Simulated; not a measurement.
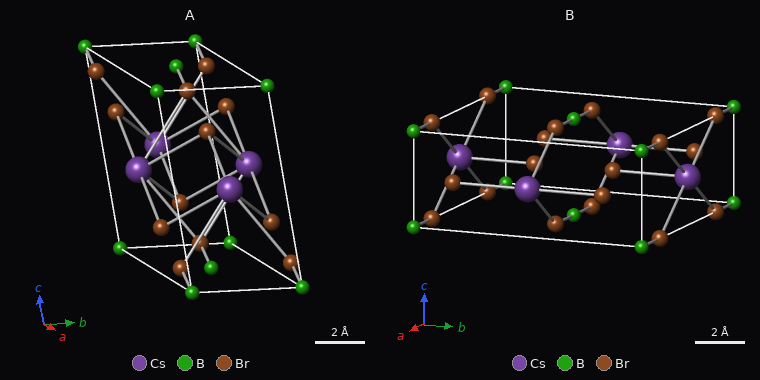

Two structures of CsBBr4, each relaxed to rest (conventional cells in solid outline, small ones repeated, not to one scale). Method: DFT, PBEsol, plane waves, PAW, without spin polarisation.

Question: What are the two structures?

Answer: A: 12 atoms a cell on a base-centred monoclinic lattice, C2/m. B: 12 atoms a cell on a base-centred orthorhombic lattice, Cmmm.

Question: A or B: which is lower in energy?

Answer: A is lower, by 152 meV/atom at this level of theory (energies at zero smearing). Volumes: A 31.9, B 34.3 Å³/atom.

One or both may be structure types tried for this composition rather than known phases.

Run times: of two timed runs behind this (PBEsol relaxation), the shorter needed 52 s of wall time and the longer 2.3 min, on 2 threads of AMD EPYC 7R13 (Zen 3). Shared hosts; development build.
